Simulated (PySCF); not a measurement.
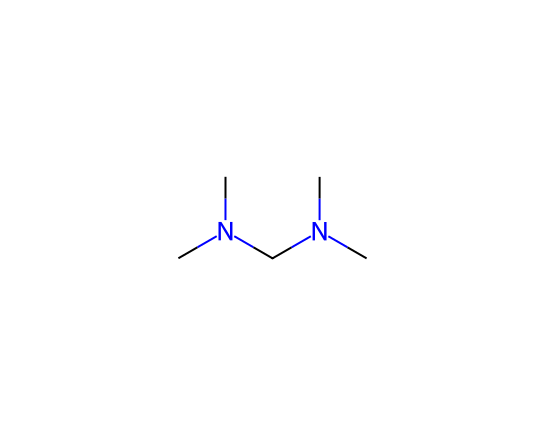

Figure made from data computed with PySCF.

A structural formula.

Transcribe the drawing into SMILES.

Answer. CN(C)CN(C)C

Give the formula, hydrogens included.

Answer. C5H14N2.

Run time: the PBE0/pcSseg-1 NMR shielding run behind this (21 atoms in its input) took 22 s on one thread of Arm Neoverse V2, with a peak memory of 0.85 GiB. The host was shared with other jobs, which can slow a run.
